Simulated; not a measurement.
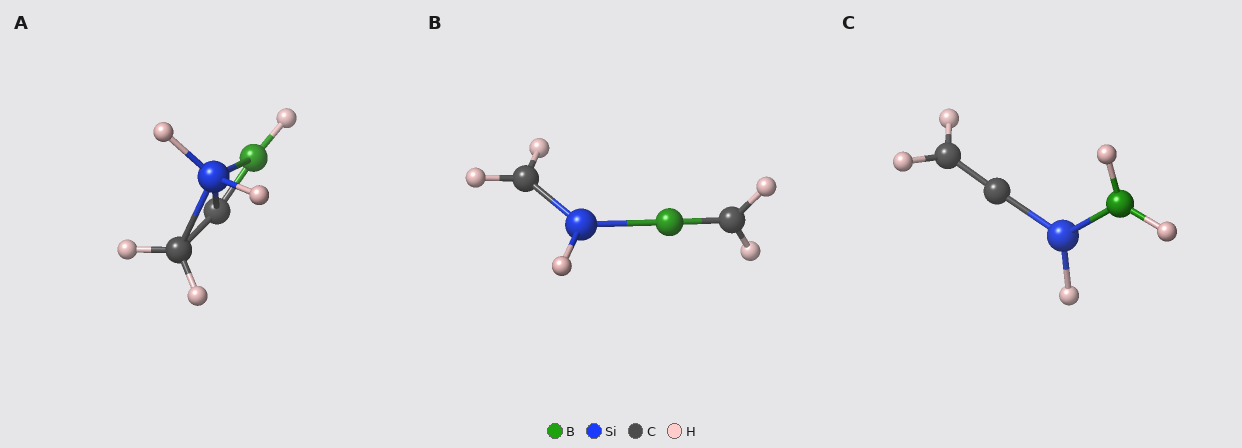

3 stationary structures of one formula. Geometries: PBE0-D4/def2-TZVP. Electronic energies: RHF-CCSD(T) (frozen core)/def2-TZVPP, without zero-point energy. No frequency run is at hand to confirm each as a minimum. Each is one conformer, not always the lowest.

Rank them by energy, lowest first.

A is lowest; B lies 0.912 eV above it, C lies 1.146 eV above it.

Time and hardware: 3 timed runs behind this (CCSD(T)/def2-TZVPP; inputs of 9 atoms) took 51 to 54 s of wall time each, on 2 threads of Arm Neoverse V1. The hosts were shared, and the program was a development build.
